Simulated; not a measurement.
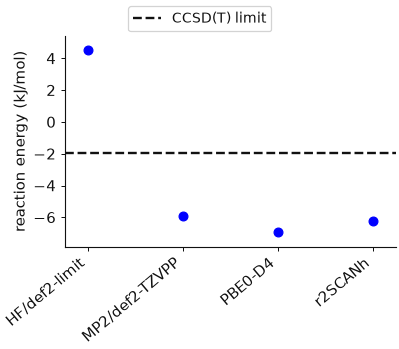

Electronic reaction energy of C₄H₉FO (CCOCCF) + GeNH₅O ([NH2][GeH2][OH]) → CH₆FGeNO ([OH][GeH2][NH]CF) + C₃H₈O (CCOC) (SMILES in brackets) at several levels (functionals in def2-TZVPP unless a basis is named), isolated molecules at PBE0-D4 triple-zeta geometries, minima by their frequencies, no zero-point or thermal terms. The line is frozen-core CCSD(T) at the basis limit (MP2 extrapolated from triple and quadruple zeta, plus CCSD(T) less MP2 in a smaller set). No dispersion term is added to r2SCANh. The distance of MP2/def2-TZVPP to the limit includes basis error.

> What range do the values span, the line included?

From −6.9 kJ/mol (PBE0-D4) to 4.5 kJ/mol (HF/def2-limit).

> What do zero-point energy and temperature add?

Zero-point change 3.1 kJ/mol; at 298.15 K and 1 bar the CCSD(T) limit plus thermal terms gives an enthalpy of reaction of −0.4 and a free energy of 3.3 kJ/mol (harmonic PBE0-D4 modes, ideal gas).

Note: no scalar relativity up to krypton; outer-core shells are correlated without core-valence functions, which makes the correlated values less sure; one conformer of each flexible molecule.
